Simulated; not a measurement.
# Where Cl sits on Zr(0001)

Cl atoms on one face of a Zr(0001) slab of four planes, one for every nine atoms of the outermost plane. The atoms were relaxed with PBE. Deeper planes are drawn paler.

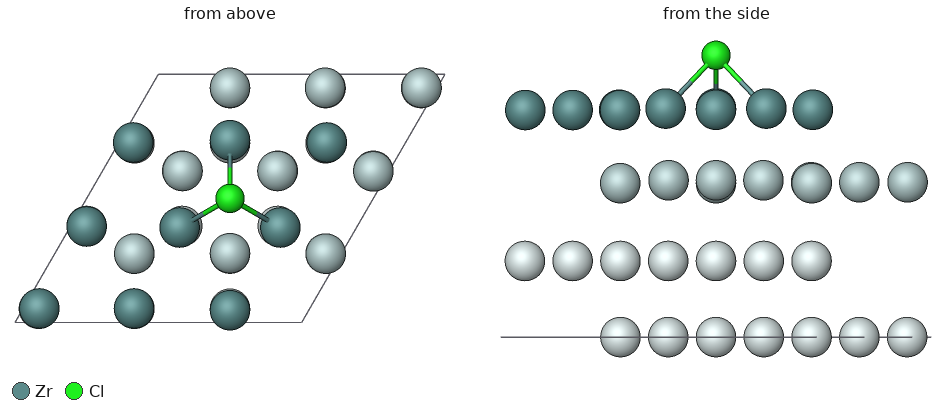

Each Cl sits in a hollow between three atoms, 1.83 Å above the outermost plane of Zr, with Cl–Zr distances of 2.67 Å. No atom of the second plane lies below it, which makes it the fcc hollow. Whether another site would be lower in energy isn't told by this run.

Run time: 11 min on 4 threads of Arm Neoverse V1, shared host (relaxation of atoms, PBE, Zr36Cl, 37 atoms, k-mesh 4×4×1, cutoff 420 eV).
